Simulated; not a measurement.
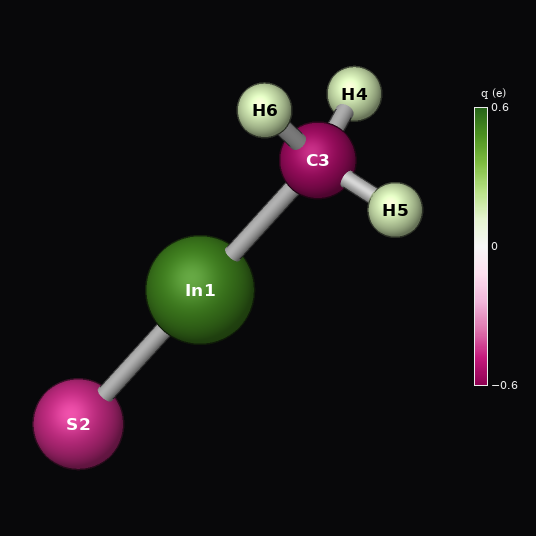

Atoms are coloured by their Mulliken charges. The geometry was computed by an optimisation with PBE0-D4/def2-TZVP. Method: RKS PBE0-D4/def2-TZVP, core potentials on In.

Give the Mulliken charges atom by atom.

| atom | value (e) |
| --- | --- |
| In1 | 0.52 |
| S2 | −0.46 |
| C3 | −0.55 |
| H4 | 0.16 |
| H5 | 0.16 |
| H6 | 0.16 |

Mulliken values depend strongly on the basis set and can even reverse the polarity of a bond.

Cost: the PBE0-D4/def2-TZVP vibrational analysis behind this (6 atoms in its input) took 45 s of wall time on 4 threads of Arm Neoverse V1. The host was shared, and the program was a development build.
